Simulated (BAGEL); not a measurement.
# GaCNCl2 (SMILES N#[C][Ga]([Cl])[Cl]): RI-MP2/cc-pVDZ (density fitting with cc-pvqz-jkfit)

What is the energy change on altering one bond length of GaCNCl2 at RI-MP2/cc-pVDZ (density fitting with cc-pvqz-jkfit)? 

Program for the calculation: BAGEL 1.2.2.

6 further runs of the same task are left out: 6 that didn't finish.

**1. The molecule**

The species is GaCNCl2 (5 atoms), meant as a singlet with charge 0. SMILES: `N#[C][Ga]([Cl])[Cl]`. The shape is that of a PBE0-D4/def2-TZVP optimisation.

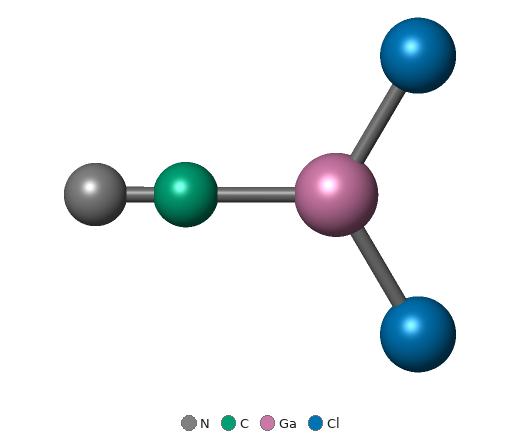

Viewed from a chosen angle; nitrogen grey, carbon teal, gallium pink, chlorine blue.

**2. The energy at RI-MP2/cc-pVDZ (density fitting with cc-pvqz-jkfit)**

Input file input.json:

```json
{ "bagel" : [

{
  "title" : "molecule",
  "basis" : "cc-pvdz.json",
  "df_basis" : "cc-pvqz-jkfit",
  "angstrom" : true,
  "geometry" : [
    { "atom" : "N", "xyz" : [    0.909600,   -1.318100,    1.914000 ] },
    { "atom" : "C", "xyz" : [    0.493500,   -0.715000,    1.025200 ] },
    { "atom" : "Ga", "xyz" : [   -0.199400,    0.288700,   -0.455700 ] },
    { "atom" : "Cl", "xyz" : [   -1.735500,   -0.526200,   -1.643200 ] },
    { "atom" : "Cl", "xyz" : [    0.581700,    2.197000,   -0.881800 ] }
  ]
},
{ "title" : "hf" },
{ "title" : "mp2", "ncore" : 21 }

]}
```

The basis set cc-pVDZ is read from a file made from the Basis Set Exchange's data (not shown).

On the command line:

```sh
$ BAGEL_NUM_THREADS=1 BAGEL input.json > input.out
```

The log of the run:

```text
* using 1 threads per process

  ===============================================================
  ===============================================================

  *** Geometry ***

  { "atom" : "N", "xyz" : [      1.718895,     -2.490848,      3.616936 ] },
  { "atom" : "C", "xyz" : [      0.932580,     -1.351154,      1.937347 ] },
  { "atom" : "Ga", "xyz" : [     -0.376811,      0.545564,     -0.861148 ] },
  { "atom" : "Cl", "xyz" : [     -3.279620,     -0.994374,     -3.105198 ] },
  { "atom" : "Cl", "xyz" : [      1.099254,      4.151728,     -1.666360 ] },

  Number of auxiliary basis functions:      726

  Since a DF basis is specified, we compute 2- and 3-index integrals:
    o Being stored without compression. Storage requirement is 0.048 GB

  Number of basis functions:       91
  Number of electrons      :       78

    * METHOD: MOLECULE                             0.76

  *** RHF ***

  === Nuclear Repulsion ===
   473.6927434132

      * DIIS with orbital gradients will be used.

  === RHF iteration (cc-pvdz.json) ===
      0      -2934.48354696          0.01470352           0.25
      1      -2934.55808572          0.01374171           0.22
      2      -2934.66853551          0.00131719           0.21
      3      -2934.67074842          0.00048356           0.24
      4      -2934.67106042          0.00010871           0.25
      5      -2934.67107595          0.00003913           0.24
      6      -2934.67107850          0.00001938           0.22
      7      -2934.67107923          0.00000923           0.25
      8      -2934.67107941          0.00000549           0.27
      9      -2934.67107947          0.00000205           0.28
     10      -2934.67107948          0.00000043           0.25
     11      -2934.67107948          0.00000015           0.22
     12      -2934.67107948          0.00000004           0.24
     13      -2934.67107948          0.00000001           0.22
     14      -2934.67107948          0.00000001           0.25
    * SCF iteration converged.

    * Permanent dipole moment:
           (    0.255263,    -0.370323,     0.545478) a.u.

    * METHOD: HF                                   4.10

  *** RHF ***

  === Nuclear Repulsion ===
   473.6927434132

      * DIIS with orbital gradients will be used.

  === RHF iteration (cc-pvdz.json) ===
      0      -2934.67107948          0.00000000           0.31
    * SCF iteration converged.

    * Permanent dipole moment:
           (    0.255263,    -0.370322,     0.545478) a.u.

  === DF-MP2 calculation ===

    * freezing 21 orbitals
    * 3-index integral transformation done
    * assembly done

      MP2 correlation energy:   -0.6127833272      0.11

      MP2 total energy:       -2935.2838628042

    * METHOD: MP2                                  0.67

  ===============================================================
```

Wall time 6 s (1 thread of Intel Xeon Platinum 8488C (Sapphire Rapids), shared host); peak memory 0.21 GiB.

**3. The distorted shape, same level**

Input file mp2.json:

```json
{ "bagel": [

{
  "title": "molecule",
  "basis": "cc-pvdz.json",
  "df_basis": "cc-pvqz-jkfit",
  "angstrom": true,
  "geometry": [
    { "atom": "N", "xyz": [    1.117458,   -1.619193,    2.358245 ] },
    { "atom": "C", "xyz": [    0.701358,   -1.016093,    1.469445 ] },
    { "atom": "Ga", "xyz": [   -0.199400,    0.288700,   -0.455700 ] },
    { "atom": "Cl", "xyz": [   -1.735500,   -0.526200,   -1.643200 ] },
    { "atom": "Cl", "xyz": [    0.581700,    2.197000,   -0.881800 ] }
  ]
},
{ "title": "hf" },
{ "title": "mp2", "ncore": 21 }

]}
```

The basis set cc-pVDZ is read from a file made from the Basis Set Exchange's data (not shown).

On the command line:

```sh
$ BAGEL_NUM_THREADS=1 BAGEL mp2.json > mp2.out
```

The log of the run:

```text
* using 1 threads per process

  ===============================================================
  ===============================================================

  *** Geometry ***

  { "atom" : "N", "xyz" : [      2.111690,     -3.059831,      4.456437 ] },
  { "atom" : "C", "xyz" : [      1.325375,     -1.920137,      2.776849 ] },
  { "atom" : "Ga", "xyz" : [     -0.376811,      0.545564,     -0.861148 ] },
  { "atom" : "Cl", "xyz" : [     -3.279620,     -0.994374,     -3.105198 ] },
  { "atom" : "Cl", "xyz" : [      1.099254,      4.151728,     -1.666360 ] },

  Number of auxiliary basis functions:      726

  Since a DF basis is specified, we compute 2- and 3-index integrals:
    o Being stored without compression. Storage requirement is 0.048 GB

  Number of basis functions:       91
  Number of electrons      :       78

    * METHOD: MOLECULE                             0.73

  *** RHF ***

  === Nuclear Repulsion ===
   449.0963210622

      * DIIS with orbital gradients will be used.

  === RHF iteration (cc-pvdz.json) ===
      0      -2934.39787535          0.01553847           0.28
      1      -2934.47576659          0.01473551           0.28
      2      -2934.61414855          0.00161287           0.28
      3      -2934.61759323          0.00065262           0.22
      4      -2934.61819350          0.00015548           0.24
      5      -2934.61822793          0.00003651           0.23
      6      -2934.61823056          0.00001278           0.24
      7      -2934.61823081          0.00000435           0.24
      8      -2934.61823083          0.00000215           0.23
      9      -2934.61823084          0.00000103           0.22
     10      -2934.61823084          0.00000049           0.23
     11      -2934.61823084          0.00000021           0.24
     12      -2934.61823084          0.00000005           0.23
     13      -2934.61823084          0.00000001           0.28
     14      -2934.61823084          0.00000000           0.29
    * SCF iteration converged.

    * Permanent dipole moment:
           (    0.666560,    -0.966104,     1.424506) a.u.

    * METHOD: HF                                   4.13

  *** RHF ***

  === Nuclear Repulsion ===
   449.0963210622

      * DIIS with orbital gradients will be used.

  === RHF iteration (cc-pvdz.json) ===
      0      -2934.61823084          0.00000000           0.21
    * SCF iteration converged.

    * Permanent dipole moment:
           (    0.666560,    -0.966104,     1.424506) a.u.

  === DF-MP2 calculation ===

    * freezing 21 orbitals
    * 3-index integral transformation done
    * assembly done

      MP2 correlation energy:   -0.6137003405      0.08

      MP2 total energy:       -2935.2319311833

    * METHOD: MP2                                  0.54

  ===============================================================
```

Wall time 6 s (1 thread of Intel Xeon Platinum 8488C (Sapphire Rapids), shared host); peak memory 0.21 GiB.

**4. Outcome**

Level: RI-MP2/cc-pVDZ (density fitting with cc-pvqz-jkfit), 21 core orbitals frozen.

| quantity | value |
| --- | --- |
| first shape: total energy | -2935.28386 Eh |
| first shape: correlation energy (21 core orbitals frozen) | -612.8 mEh |
| distorted shape: total energy | -2935.23193 Eh |
| distorted shape: correlation energy (21 core orbitals frozen) | -613.7 mEh |
| energy change with the C2–Ga3 bond stretched from 1.918 to 2.494 Å | 1.413 eV |

**Reading.** With the C2–Ga3 bond stretched from 1.918 to 2.494 Å the energy rises by 1.41 eV (33 kcal/mol). The first shape isn't relaxed at this level, so the change isn't measured from a minimum.
